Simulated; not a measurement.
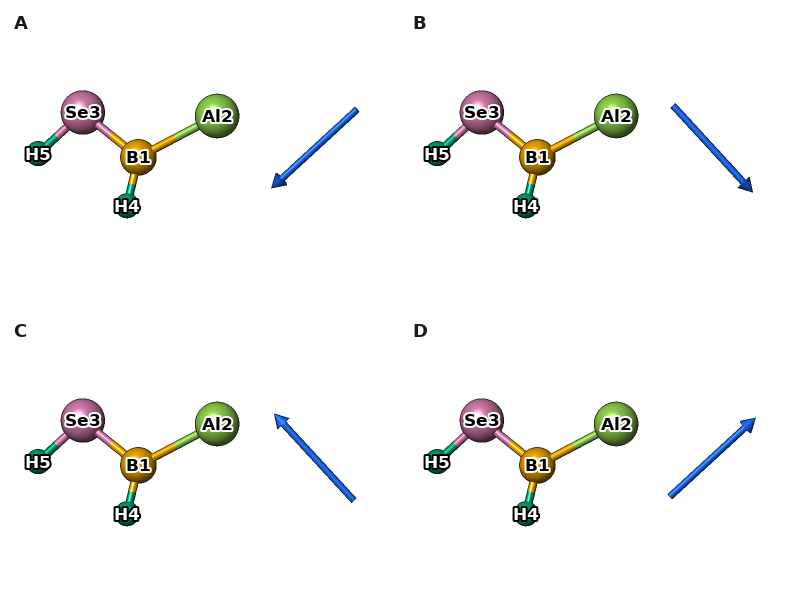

The same molecule four times, each with an arrow. The computed structure is the end point of a PBE0-D4/def2-TZVP optimisation. No frequency run is at hand to confirm it as a minimum. Method: RKS PBE0-D4/def2-TZVP.

Which arrow points along the dipole moment, from the negative to the positive end?

Answer. A. The dipole moment is 1.09 D; it points from the side of Al2 to the side of H5 (the outermost atoms at the two ends).

Time and hardware: the PBE0-D4/def2-TZVP run behind this (5 atoms in its input) took 15 s of wall time on 2 threads of Intel Xeon Platinum 8259CL. The host was shared, so the time is rough. The program was a development build.
